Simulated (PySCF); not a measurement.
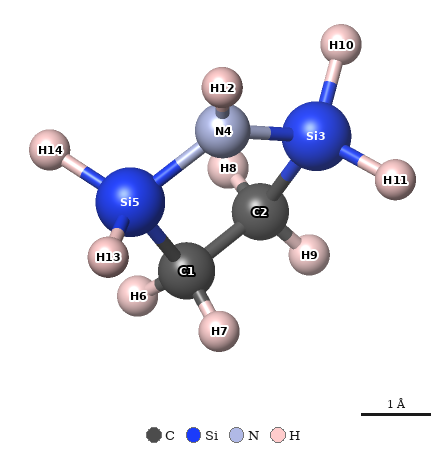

Starting structure of C2H9NSi2. A ball-and-stick model, seen from a free direction.

The start comes from GFN2-xTB.

Method: PBE0-D3(BJ)/def2-SVP geometry optimisation, gas phase (PySCF 2.14.0, density-fitted response routines).

```xyz
14

C     0.3281   -1.0854   -0.7378
C    -0.9137   -0.9862    0.1562
Si   -1.2504    0.8435    0.5456
N     0.3931    1.3757    0.4053
Si    1.5628    0.2728   -0.2423
H     0.7561   -2.0877   -0.6909
H     0.0303   -0.9277   -1.7759
H    -0.7224   -1.5160    1.0911
H    -1.7620   -1.4872   -0.3118
H    -1.7558    1.0763    1.9018
H    -2.1147    1.4990   -0.4452
H     0.6595    2.3046    0.6794
H     2.2657    0.8685   -1.3839
H     2.5227   -0.1508    0.7861
```

Where does the relaxation end?

Answer. The atom that moves furthest after the best rigid fit is H13 (0.081 Å). By element the largest moves are H 0.081 Å, N 0.050 Å, Si 0.019 Å, C 0.011 Å. Near-neighbour distances that change, for instance: Si3–H10 1.466 → 1.498 Å, N4–Si5 1.733 → 1.745 Å, C1–H6 1.091 → 1.102 Å, N4–H12 1.004 → 1.014 Å. Among the angles between lasting bonds that change: H10–Si3–H11 110.5° → 106.8°, H13–Si5–H14 110.4° → 106.8°, Si3–N4–Si5 118.3° → 114.8°. Over 4 geometry steps the energy falls by 10.4 kJ/mol.

Final geometry:

```xyz
14

C     0.3275   -1.0850   -0.7486
C    -0.9141   -0.9912    0.1613
Si   -1.2335    0.8356    0.5432
N     0.4038    1.4242    0.4082
Si    1.5450    0.2725   -0.2371
H     0.7814   -2.0891   -0.7261
H     0.0473   -0.8934   -1.7987
H    -0.7211   -1.4957    1.1237
H    -1.7907   -1.4911   -0.2818
H    -1.8157    1.0532    1.9061
H    -2.1728    1.4758   -0.4363
H     0.6705    2.3638    0.6790
H     2.3268    0.8164   -1.3935
H     2.5448   -0.1965    0.7786
```

The end point in the same view:

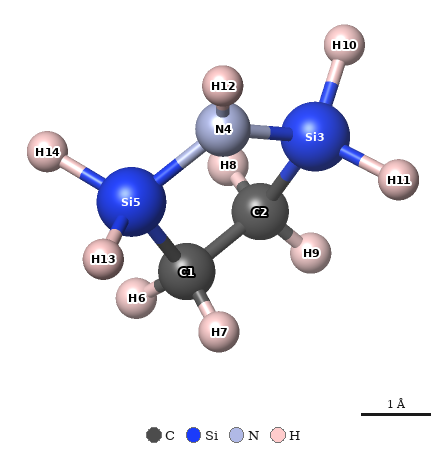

The PBE0-D3(BJ)/def2-SVP geometry optimisation behind this (14 atoms in its input) took 2.4 min of wall time on one thread (processor not recorded).
